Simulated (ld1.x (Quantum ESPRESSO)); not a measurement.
```yaml
element: vanadium
generator: ld1.x (Quantum ESPRESSO) 7.5
type: PAW
functional: PBE
relativity: scalar-relativistic
frozen_core: [Ne]
valence_charge: 13
reference_configuration: 3s2 3p6 3d3 4s1.5 4p0.5
partial_waves: 3s (bound): rcutus 1.95 bohr; 4s (bound): rcutus 1.95 bohr; 3p (bound): rcutus 1.85 bohr; 4p (bound): rcutus 1.85 bohr; 3d (bound): rcutus 2.25 bohr; 3d channel at 0.55 Ry: rcutus 2.25 bohr
local_potential: all-electron potential smoothed inside 1.75 bohr (lloc = -2)
core_correction: Bessel-smoothed model core inside 0.88 bohr
augmentation_charge: BESSEL, radius 1.60 bohr
```

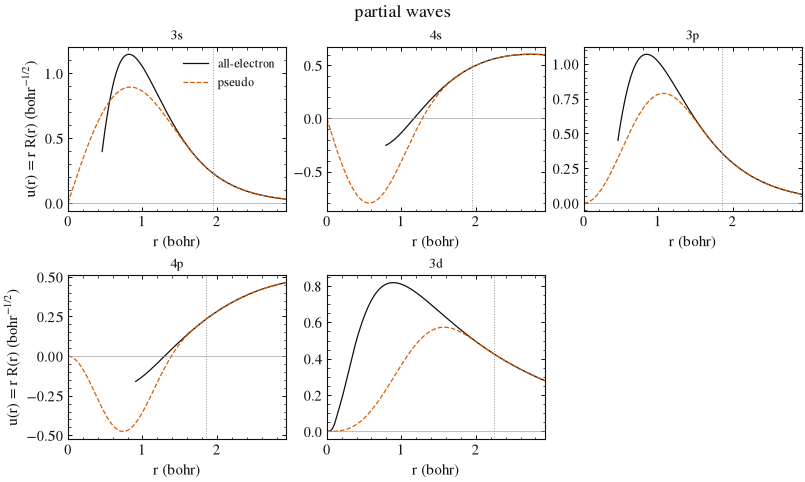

All-electron valence functions (solid) with their pseudo partners (dashed). Dotted lines mark the matching radii. The all-electron curves start outside the innermost oscillations, which aren't drawn.

Pseudo-waves: 3s has no node; 4s has a node at about 1.3 bohr; 3p has no node; 4p has a node at about 1.4 bohr; 3d has no node. A node in 4s and 4p is allowed, since a lower shell of the same l is also in the valence.

* Cutoffs needed: 30 Ry and 45 Ry (the cutoffs, on a coarse ladder, from which the occupation-weighted sum of valence levels, in a spherical-Bessel basis at the reference potential, stays within 10 and 1 mRy of its value at 400 Ry)
* Ghost test: no ghost state below the valence levels in the s, p, d, f channels (spherical-Bessel basis up to 400 Ry, 20 bohr box)
* Configuration tests: test run stopped at test 4 of 7 (negative rho)
* Lowest eigenvalue of the overlap operator: 0.09 (p channel)

Run time: the run behind this took 1.9 s (wall time) on one thread (processor not recorded).
